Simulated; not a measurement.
# GeF2 (model cell, started as fluorite): following an unstable mode, part 2 of 3

Wanted: the energy along a soft mode of GeF2 (model cell, started as fluorite) and the structure at the end.

DFT PBEsol, scalar-relativistic, plane waves, PAW.

So far, highest frequency on the path or at a solved wavevector (cm⁻¹): step 2 (phonons on a q mesh) 376. Also lowest frequency on the path (cm⁻¹): step 2 -143.

The structure was built from a prototype and need not be the compound's stable phase.

**5. Energy along the mode, all amplitudes (two of the runs are shown above)**

An imaginary frequency means negative curvature, so the energy should fall and then rise again as anharmonic terms take over.

This step gave:

- depth at the lowest point sampled: 23.40 meV/atom
- largest atomic shift at that point: 0.32 Å

Energy from the parent against largest atomic shift:

```
largest atomic shift (Å)  energy from the parent (meV/atom)
                   0.000                                  0
                   0.040                              -1.06
                   0.080                              -4.10
                   0.140                              -11.4
                   0.220                              -21.8
                   0.320                              -23.4
                   0.450                               27.2
```

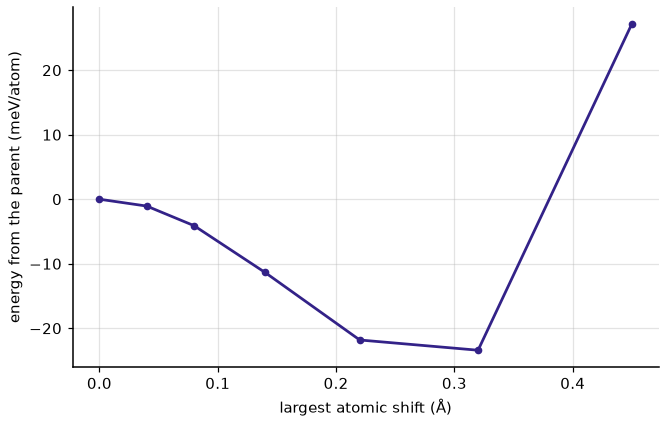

Energy from the parent, plotted against largest atomic shift.

Displacement at unit largest shift by atom:

```
atom  x (Å)  y (Å)  z (Å)  size
 Ge1   0.00   0.00   0.60  0.60
 Ge2   0.00   0.00  -0.60  0.60
 Ge3   0.00   0.60   0.00  0.60
 Ge4   0.00  -0.60   0.00  0.60
  F5   0.00   0.26  -0.97  1.00
  F6   0.00  -0.26   0.97  1.00
  F7   0.00  -0.26  -0.97  1.00
  F8   0.00   0.26   0.97  1.00
  F9   0.00   0.97   0.26  1.00
 F10   0.00  -0.97  -0.26  1.00
 F11   0.00   0.97  -0.26  1.00
 F12   0.00  -0.97   0.26  1.00
```

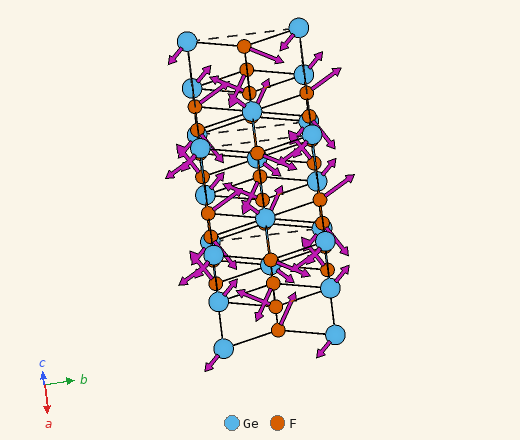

Displacement at unit largest shift as arrows, the longest 1.00 Å. 2×1×1 cells are drawn. Some periodic images of atoms are drawn too.

The lowest of the steps tried is at 0.32 Å, 23.4 meV/atom below the parent; the bottom of the well need not coincide with a step.

**6. Relaxation from the frozen mode**

Starting from the lowest point found, all atoms and the cell are let go, so that strain and other modes of the same symmetry can join in.

input.yaml reads:

```yaml
crystal:
  lattice:
    - [0.0, -2.7266772251, -2.7266772251]
    - [0.0, 2.7266772251, -2.7266772251]
    - [10.9067089003, 0.0, 0.0]
  atoms:
    - { symbol: Ge, position: [0.4646511641, 0.4646511641, 0.75] }
    - { symbol: Ge, position: [0.5353488359, 0.5353488359, 0.25] }
    - { symbol: Ge, position: [-0.0353488359, 0.0353488359, 0.5] }
    - { symbol: Ge, position: [0.0353488359, -0.0353488359, 0.0] }
    - { symbol: F, position: [0.0417776565, 0.5717020921, 0.875] }
    - { symbol: F, position: [-0.0417776565, 0.4282979079, 0.375] }
    - { symbol: F, position: [0.5717020921, 0.0417776565, 0.625] }
    - { symbol: F, position: [0.4282979079, -0.0417776565, 0.125] }
    - { symbol: F, position: [-0.0717020921, 0.5417776565, 0.125] }
    - { symbol: F, position: [0.0717020921, 0.4582223435, 0.625] }
    - { symbol: F, position: [0.4582223435, 0.0717020921, 0.875] }
    - { symbol: F, position: [0.5417776565, -0.0717020921, 0.375] }
kpoints:
  mp_grid: { grid: [6, 6, 2] }
hamiltonian:
  xc: pbesol
scf:
  occupations: { method: fixed }
output:
  forces: true
  stress: true
  eigenvalues: true
relax:
  adjacent_minimum: "off"
  f_tol: 0.002
  max_steps: 120
  cell: { stress_tol: 0.03 }
```

Command:

```sh
$ dft run input.yaml --threads 4 --pin off --max-ram 7168MiB --backend cpu --events-out ev --progress --plain --runs-dir out
```

Numbers of over 12 decimals in the logs are rounded to 6 here.

The program printed:

```text
[...]
Crystal: 12 atoms, lattice volume = 162.178 Å³
Basis set: ecut = 420 eV, 3245 PW (Γ), exchange–correlation on 54×54×150 points (8 copies of the dense FFT grid, shifted against one another)
Bands: 68, of which v1, the nominal top of the filled ones, is band 56 counted from 1 (55 counted from 0)
Symmetry: 8 space group operations
[...]
k-points: 20 of 72
[...]
SCF iter   1: F=—  HF=-23418.279398 eV  |F-HF|=—  |Δ(HF+E_count)|=         —  Δρ=1.49e-2  dr2=2.27e-1  ethr=1.77e-3  ⟨swp⟩=4.1  Hψ=4371  notcnv=0  defer=163
[...]
SCF iter   7: F=-23418.216829 eV  HF=-23418.216829 eV  |F-HF|=5.01e-8  |Δ(HF+E_count)|=   2.59e-7  Δρ=2.79e-6  dr2=1.86e-8  ethr=8.93e-11  ⟨swp⟩=9.4  Hψ=5840  notcnv=0
SCF 1 converged in 7 iterations: F = -23418.216829 eV  dr2 = 1.86e-8
[...]
relax step   1: F+E_penalty+E_count = -23418.21682874 eV  Δ(F+E_penalty+E_count) = +0.000e0 eV  max|allowed force component| = 2.103e-1 eV/Å  Δτ_max = 0.0000 Å  P = +5.964 GPa  Ω = 162.178 Å³  (7 SCF iters, dr2 threshold 1.00e-7 eV, accepted)
Crystal: 12 atoms, lattice volume = 174.791 Å³
Basis set: ecut = 420 eV, 3443 PW (Γ), exchange–correlation on 54×54×150 points (8 copies of the dense FFT grid, shifted against one another)
[...]
iter 1 solved again at ethr=1.12e-4 eV; its pass at ethr=3.10e-3 eV (dr2=1.25e-1 eV) is discarded
[...]
SCF iter   7: F=-23418.587327 eV  HF=-23418.587325 eV  |F-HF|=2.92e-6  |Δ(HF+E_count)|=   1.99e-5  Δρ=1.80e-5  dr2=8.56e-7  ethr=1.07e-9  ⟨swp⟩=7.0  Hψ=6624  notcnv=0
SCF 2 converged in 7 iterations: F = -23418.587327 eV  dr2 = 8.56e-7
[...]
relax step   2: F+E_penalty+E_count = -23418.58732744 eV  Δ(F+E_penalty+E_count) = -3.705e-1 eV  max|allowed force component| = 2.082e-1 eV/Å  Δτ_max = 0.0310 Å  P = -0.689 GPa  Ω = 174.791 Å³  energy of the carried Pulay correction = -5.007e-2 eV  (7 SCF iters, dr2 threshold 1.20e-6 eV, accepted)
Crystal: 12 atoms, lattice volume = 177.085 Å³
Basis set: ecut = 420 eV, 3467 PW (Γ), exchange–correlation on 54×54×150 points (8 copies of the dense FFT grid, shifted against one another)
[...]
SCF iter   7: F=-23418.641811 eV  HF=-23418.641810 eV  |F-HF|=2.43e-7  |Δ(HF+E_count)|=   2.48e-6  Δρ=5.36e-6  dr2=7.41e-8  ethr=1.07e-9  ⟨swp⟩=5.0  Hψ=4739  notcnv=0
SCF 3 converged in 7 iterations: F = -23418.641811 eV  dr2 = 7.41e-8
[...]
relax step   3: F+E_penalty+E_count = -23418.64181054 eV  Δ(F+E_penalty+E_count) = -5.448e-2 eV  max|allowed force component| = 3.707e-1 eV/Å  Δτ_max = 0.0341 Å  P = -1.784 GPa  Ω = 177.085 Å³  energy of the carried Pulay correction = -5.878e-2 eV  (7 SCF iters, dr2 threshold 1.20e-6 eV, accepted)
[... from here on, the SCF cycles and remarks between the steps are left out ...]
relax step   4: F+E_penalty+E_count = -23418.87110403 eV  Δ(F+E_penalty+E_count) = -2.293e-1 eV  max|allowed force component| = 2.742e-1 eV/Å  Δτ_max = 0.1177 Å  P = -1.231 GPa  Ω = 180.024 Å³  energy of the carried Pulay correction = -6.977e-2 eV  (7 SCF iters, dr2 threshold 1.20e-6 eV, accepted)
relax step   5: F+E_penalty+E_count = -23418.99061739 eV  Δ(F+E_penalty+E_count) = -1.195e-1 eV  max|allowed force component| = 3.453e-1 eV/Å  Δτ_max = 0.1949 Å  P = +1.070 GPa  Ω = 183.247 Å³  energy of the carried Pulay correction = -8.160e-2 eV  (7 SCF iters, dr2 threshold 1.20e-6 eV, accepted)
relax step   6: F+E_penalty+E_count = -23419.08567192 eV  Δ(F+E_penalty+E_count) = -9.505e-2 eV  max|allowed force component| = 6.456e-2 eV/Å  Δτ_max = 0.1455 Å  P = +1.284 GPa  Ω = 181.950 Å³  energy of the carried Pulay correction = -7.687e-2 eV  (7 SCF iters, dr2 threshold 1.20e-6 eV, accepted)
relax step   7: F+E_penalty+E_count = -23419.10733212 eV  Δ(F+E_penalty+E_count) = -2.166e-2 eV  max|allowed force component| = 3.235e-2 eV/Å  Δτ_max = 0.0346 Å  P = +0.191 GPa  Ω = 183.650 Å³  energy of the carried Pulay correction = -8.307e-2 eV  (6 SCF iters, dr2 threshold 1.20e-6 eV, accepted)
relax step   8: F+E_penalty+E_count = -23419.10624994 eV  Δ(F+E_penalty+E_count) = +1.082e-3 eV  max|allowed force component| = 1.235e-2 eV/Å  Δτ_max = 0.0152 Å  P = +0.031 GPa  Ω = 184.508 Å³  energy of the carried Pulay correction = -8.617e-2 eV  (6 SCF iters, dr2 threshold 9.76e-8 eV, accepted)
relax step   9: F+E_penalty+E_count = -23419.10497438 eV  Δ(F+E_penalty+E_count) = +1.276e-3 eV  max|allowed force component| = 2.496e-3 eV/Å  Δτ_max = 0.0031 Å  P = -0.028 GPa  Ω = 184.896 Å³  energy of the carried Pulay correction = -8.757e-2 eV  (6 SCF iters, dr2 threshold 1.63e-8 eV, accepted)
relax step  10: F+E_penalty+E_count = -23419.10530139 eV  Δ(F+E_penalty+E_count) = -3.270e-4 eV  max|allowed force component| = 8.071e-4 eV/Å  Δτ_max = 0.0011 Å  P = -0.001 GPa  Ω = 184.809 Å³  energy of the carried Pulay correction = -8.726e-2 eV  (6 SCF iters, dr2 threshold 2.63e-9 eV, accepted)
relax step  11: F+E_penalty+E_count = -23419.44561416 eV  Δ(F+E_penalty+E_count) = -3.403e-1 eV  max|allowed force component| = 4.970e-3 eV/Å  Δτ_max = 0.0000 Å  P = +2.736 GPa  Ω = 184.809 Å³  stress off target by 3.72e0 GPa  SCF on the basis re-selected at this cell (its energy is not comparable with the rows above)  (10 SCF iters)
relax step  12: F+E_penalty+E_count = -23419.61066544 eV  Δ(F+E_penalty+E_count) = -1.651e-1 eV  max|allowed force component| = 6.172e-2 eV/Å  Δτ_max = 0.0486 Å  P = +1.185 GPa  Ω = 196.078 Å³  energy of the carried Pulay correction = -5.312e-2 eV  (7 SCF iters, dr2 threshold 1.20e-6 eV, accepted)
relax step  13: F+E_penalty+E_count = -23419.58646636 eV  Δ(F+E_penalty+E_count) = +2.420e-2 eV  max|allowed force component| = 1.516e-1 eV/Å  Δτ_max = 0.1055 Å  P = +0.403 GPa  Ω = 207.151 Å³  energy of the carried Pulay correction = -1.346e-1 eV  (7 SCF iters, dr2 threshold 1.20e-6 eV, accepted)
relax step  14: F+E_penalty+E_count = -23419.58710014 eV  Δ(F+E_penalty+E_count) = -6.338e-4 eV  max|allowed force component| = 5.135e-2 eV/Å  Δτ_max = 0.0159 Å  P = -0.297 GPa  Ω = 207.830 Å³  energy of the carried Pulay correction = -1.399e-1 eV  (6 SCF iters, dr2 threshold 1.20e-6 eV, accepted)
relax step  15: F+E_penalty+E_count = -23419.59030935 eV  Δ(F+E_penalty+E_count) = -3.209e-3 eV  max|allowed force component| = 5.223e-3 eV/Å  Δτ_max = 0.0191 Å  P = -0.004 GPa  Ω = 207.671 Å³  energy of the carried Pulay correction = -1.387e-1 eV  (6 SCF iters, dr2 threshold 2.68e-7 eV, accepted)
[...]
relax step  24: F+E_penalty+E_count = -23419.78714617 eV  Δ(F+E_penalty+E_count) = +2.016e-3 eV  max|allowed force component| = 9.628e-3 eV/Å  Δτ_max = 0.0161 Å  P = +0.037 GPa  Ω = 221.010 Å³  energy of the carried Pulay correction = -5.467e-2 eV  (8 SCF iters, dr2 threshold 6.95e-9 eV, accepted)
relax step  25: F+E_penalty+E_count = -23419.78675774 eV  Δ(F+E_penalty+E_count) = +3.884e-4 eV  max|allowed force component| = 3.482e-3 eV/Å  Δτ_max = 0.0031 Å  P = -0.017 GPa  Ω = 221.086 Å³  energy of the carried Pulay correction = -5.508e-2 eV  (6 SCF iters, dr2 threshold 5.79e-9 eV, accepted)
relax step  26: F+E_penalty+E_count = -23419.78703942 eV  Δ(F+E_penalty+E_count) = -2.817e-4 eV  max|allowed force component| = 2.351e-4 eV/Å  Δτ_max = 0.0007 Å  P = +0.000 GPa  Ω = 221.034 Å³  energy of the carried Pulay correction = -5.480e-2 eV  (6 SCF iters, dr2 threshold 7.58e-10 eV, accepted)
relax step  27: F+E_penalty+E_count = -23419.85560644 eV  Δ(F+E_penalty+E_count) = -6.857e-2 eV  max|allowed force component| = 2.933e-3 eV/Å  Δτ_max = 0.0000 Å  P = +0.177 GPa  Ω = 221.034 Å³  stress off target by 3.37e-1 GPa  SCF on the basis re-selected at this cell (its energy is not comparable with the rows above)  (9 SCF iters)
relax step  28: F+E_penalty+E_count = -23419.85209758 eV  Δ(F+E_penalty+E_count) = +3.509e-3 eV  max|allowed force component| = 3.198e-3 eV/Å  Δτ_max = 0.0151 Å  P = +0.064 GPa  Ω = 224.161 Å³  energy of the carried Pulay correction = -9.974e-3 eV  (6 SCF iters, dr2 threshold 2.83e-7 eV, accepted)
relax step  29: F+E_penalty+E_count = -23419.84731502 eV  Δ(F+E_penalty+E_count) = +4.783e-3 eV  max|allowed force component| = 2.243e-3 eV/Å  Δτ_max = 0.0069 Å  P = -0.005 GPa  Ω = 225.691 Å³  energy of the carried Pulay correction = -1.530e-2 eV  (7 SCF iters, dr2 threshold 2.19e-8 eV, accepted)
relax step  30: F+E_penalty+E_count = -23419.84749060 eV  Δ(F+E_penalty+E_count) = -1.756e-4 eV  max|allowed force component| = 2.374e-3 eV/Å  Δτ_max = 0.0011 Å  P = -0.004 GPa  Ω = 225.644 Å³  energy of the carried Pulay correction = -1.513e-2 eV  (7 SCF iters, dr2 threshold 3.15e-10 eV, accepted)
relax step  31: F+E_penalty+E_count = -23419.84752128 eV  Δ(F+E_penalty+E_count) = -3.068e-5 eV  max|allowed force component| = 1.043e-3 eV/Å  Δτ_max = 0.0003 Å  P = -0.002 GPa  Ω = 225.635 Å³  energy of the carried Pulay correction = -1.510e-2 eV  (6 SCF iters, dr2 threshold 3.52e-10 eV, accepted)
relax step  32: F+E_penalty+E_count = -23419.86433768 eV  Δ(F+E_penalty+E_count) = -1.682e-2 eV  max|allowed force component| = 3.733e-4 eV/Å  Δτ_max = 0.0000 Å  P = +0.040 GPa  Ω = 225.635 Å³  stress off target by 9.35e-2 GPa  SCF on the basis re-selected at this cell (its energy is not comparable with the rows above)  (8 SCF iters)
relax step  33: F+E_penalty+E_count = -23419.86179136 eV  Δ(F+E_penalty+E_count) = +2.546e-3 eV  max|allowed force component| = 5.534e-4 eV/Å  Δτ_max = 0.0070 Å  P = +0.013 GPa  Ω = 226.725 Å³  energy of the carried Pulay correction = -3.284e-3 eV  (6 SCF iters, dr2 threshold 2.18e-8 eV, accepted)
relax step  34: F+E_penalty+E_count = -23419.86059611 eV  Δ(F+E_penalty+E_count) = +1.195e-3 eV  max|allowed force component| = 3.824e-4 eV/Å  Δτ_max = 0.0048 Å  P = -0.004 GPa  Ω = 227.128 Å³  energy of the carried Pulay correction = -4.535e-3 eV  (8 SCF iters, accepted)
relax step  35: F+E_penalty+E_count = -23419.86560069 eV  Δ(F+E_penalty+E_count) = -5.005e-3 eV  max|allowed force component| = 5.323e-4 eV/Å  Δτ_max = 0.0000 Å  P = +0.006 GPa  Ω = 227.128 Å³  stress off target by 3.13e-2 GPa  SCF on the basis re-selected at this cell (its energy is not comparable with the rows above)  (8 SCF iters)
relax step  36: F+E_penalty+E_count = -23419.86461789 eV  Δ(F+E_penalty+E_count) = +9.828e-4 eV  max|allowed force component| = 2.687e-3 eV/Å  Δτ_max = 0.0051 Å  P = +0.009 GPa  Ω = 227.494 Å³  energy of the carried Pulay correction = -1.072e-3 eV  (7 SCF iters, dr2 threshold 2.46e-9 eV, accepted)
relax step  37: F+E_penalty+E_count = -23419.86451289 eV  Δ(F+E_penalty+E_count) = +1.050e-4 eV  max|allowed force component| = 7.040e-4 eV/Å  Δτ_max = 0.0010 Å  P = -0.005 GPa  Ω = 227.530 Å³  energy of the carried Pulay correction = -1.179e-3 eV  (6 SCF iters, dr2 threshold 4.51e-10 eV, accepted)
[...]
SCF iter   7: F=-23419.865829 eV  HF=-23419.865829 eV  |F-HF|=3.64e-11  |Δ(HF+E_count)|=  7.53e-10  Δρ=4.50e-8  dr2=3.03e-12  ethr=1.00e-12  ⟨swp⟩=10.2  Hψ=5809  notcnv=0
SCF 38 converged in 7 iterations: F = -23419.865829 eV  dr2 = 3.03e-12
relax step  38: F+E_penalty+E_count = -23419.86582860 eV  Δ(F+E_penalty+E_count) = -1.316e-3 eV  max|allowed force component| = 6.283e-4 eV/Å  Δτ_max = 0.0000 Å  P = -0.002 GPa  Ω = 227.530 Å³  stress off target by 1.53e-2 GPa  SCF on the basis re-selected at this cell (its energy is not comparable with the rows above)  (7 SCF iters)
[...]
SCF converged after 7 iterations
Free energy (F): -23419.865829 eV
[...]
Internal energy: -23419.865829 eV  (E = F + TS)
E sigma→0 (E₀):  -23419.865829 eV
Fermi energy:    1.470748 eV
[...]
--- Forces (eV/Å), atoms counted from 1 ---
  atom   1  Ge    -0.00000000     0.00000000     0.00062830
  atom   2  Ge    -0.00000000     0.00000000    -0.00062830
  atom   3  Ge     0.00000000     0.00062830    -0.00000000
  atom   4  Ge     0.00000000    -0.00062830    -0.00000000
  atom   5  F     -0.00023905    -0.00014457    -0.00039784
  atom   6  F     -0.00023905     0.00014457     0.00039784
  atom   7  F      0.00023905     0.00014457    -0.00039784
  atom   8  F      0.00023905    -0.00014457     0.00039784
  atom   9  F     -0.00023905     0.00039784    -0.00014457
  atom  10  F     -0.00023905    -0.00039784     0.00014457
  atom  11  F      0.00023905     0.00039784     0.00014457
  atom  12  F      0.00023905    -0.00039784    -0.00014457
  max |Σ_I F_I| component: 5.20e-18 eV/Å
--- Stress (GPa, compression-positive) ---
       -0.015251       0.000000      -0.000000
        0.000000       0.004049       0.000000
       -0.000000       0.000000       0.004049
  P = ⅓ Tr σ = -0.0024 GPa (-0.024 kbar)
--- Band table (eV; the first three rows and the last of 20) ---
  k-point 0: bands = [... 52 lower, -0.5548, 0.5707, 0.5707, 1.4707, 6.2983, 6.6215, 6.6648, 6.6648, ... 8 higher]
  k-point 1: bands = [... 52 lower, -0.1387, -0.1387, 1.2057, 1.2057, 6.3561, 6.3561, 6.7868, 6.7868, ... 8 higher]
  k-point 2: bands = [... 52 lower, -0.3861, 0.5554, 0.7056, 1.4265, 6.3409, 6.4158, 6.5285, 6.8765, ... 8 higher]
  k-point 19: bands = [... 52 lower, 1.0271, 1.0271, 1.0271, 1.0271, 6.2580, 6.2580, 6.2580, 6.2580, ... 8 higher]
--- Relaxed structure (32 steps of the walk, 31 accepted, 6 SCFs on fresh bases) ---
  F+E_penalty+E_count = -23419.86582860 eV   max|allowed force component| = 6.283e-4 eV/Å   (the final SCF, on the basis selected at the relaxed cell)
  cell:  # Å, volume = 227.5303 Å³
    - [0, -3.336147, -3.336147]
    - [0, 3.336147, -3.336147]
    - [10.221603, 0, 0]
  atoms:
    - { symbol: Ge, position: [0.410470, 0.410470, 0.75] }
    - { symbol: Ge, position: [0.589530, 0.589530, 0.25] }
    - { symbol: Ge, position: [-0.089530, 0.089530, 0.5] }
    - { symbol: Ge, position: [0.089530, -0.089530, -4.451565452093537e-19] }
    - { symbol: F, position: [0.134209, 0.563703, 0.912156] }
    - { symbol: F, position: [-0.134209, 0.436297, 0.412156] }
    - { symbol: F, position: [0.563703, 0.134209, 0.587844] }
    - { symbol: F, position: [0.436297, -0.134209, 0.087844] }
    - { symbol: F, position: [-0.063703, 0.634209, 0.162156] }
    - { symbol: F, position: [0.063703, 0.365791, 0.662156] }
    - { symbol: F, position: [0.365791, 0.063703, 0.837844] }
    - { symbol: F, position: [0.634209, -0.063703, 0.337844] }
```

Run time: 4.6 min. Hardware: 4 threads of Arm Neoverse V1, shared host; peak memory 0.75 GiB.

[end of part 2 of 3]

[Logs are printed without paths, hosts, clocks, repeated set-up lines and the standing remarks that a program may print on its own settings, such as how far it seeks lower states.]

[Hosts, paths, dates, database ids (printed as entryN), source tags and the programs' standing remarks are cut or masked in the printed files.]
